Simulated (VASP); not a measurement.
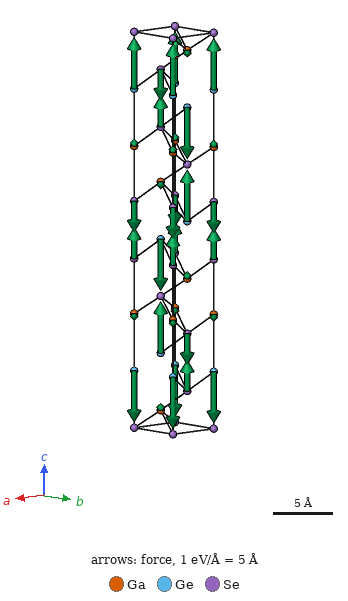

Starting geometry of a crystal of Ga₂Ge₂Se₃ (a generated structure, set up in R-3m) with the computed forces as green arrows. Style: ball-and-stick. Shown: the conventional cell (3 times the calculation's cell), from a free direction. Lengths and directions refer to the drawn axes.

The run lets cell and atoms move.

All numbers below come from Kohn-Sham DFT of a periodic cell, PBE, VASP PAW PBE potentials, recommended in VASP 6.6.1.

The input:
```
SYSTEM = Ga2Ge2Se3
PREC = Normal ; ENCUT = 520
EDIFF = 1E-4 ; ISMEAR = 0
SIGMA = 0.15 ; LREAL = .FALSE.
LASPH = .TRUE. ; NELM = 60
ALGO = Fast ; ISIF = 3
LWAVE = .FALSE. ; LCHARG = .FALSE.
GGA = PE ; IBRION = 2
NSW = 24 ; EDIFFG = -0.08
```

Run as
```bash
cat potpaw_PBE.64/Ga_d/POTCAR potpaw_PBE.64/Ge_d/POTCAR potpaw_PBE.64/Se/POTCAR > POTCAR
mpirun -np 1 vasp_std > vasp.out
```

Question: Is this structure relaxed? If not, where do the atoms go?

Answer: It isn't relaxed: the largest force vector, on Ge atoms, is 0.91 eV/Å. The atoms end up moving mostly along the starting forces (cosine between the two patterns 0.92). The largest moves relative to the cell, 0.25 Å, are those of Ge atoms. Largest moves by element: Ge 0.25 Å, Se 0.23 Å, Ga 0.08 Å. The drawn cell changes as follows: a = b 3.900 → 4.019 Å (+3.1 %), c 34.800 → 34.865 Å (+0.2 %); the volume changes by +6.4 %. Among the contacts that change: Ga–Se 2.829 → 3.083 Å, Ge–Se 2.836 → 2.633 Å, Ga–Se 2.741 → 2.755 Å. Bond angles that change, for instance: Se–Ge–Se 86.9° → 99.5°, Ge–Se–Ge 86.9° → 99.5°, Se–Ga–Se 90.7° → 93.7°. The space group stays R-3m (No. 166). After 16 geometry steps the energy has fallen by 92.5 meV per atom. The largest force component goes from 0.91 to 0.071 eV/Å. The pressure goes from −0.86 to 0.27 GPa.

Limits of the set-up: without a dispersion correction the spacing of layers or molecules that only dispersion holds together is unreliable.

Cost: the PBE cell relaxation behind this (7 atoms in its input) took 47 min of wall time on one MPI rank of Intel Xeon Platinum 8488C (Sapphire Rapids). The host was shared with other jobs, which can slow a run.
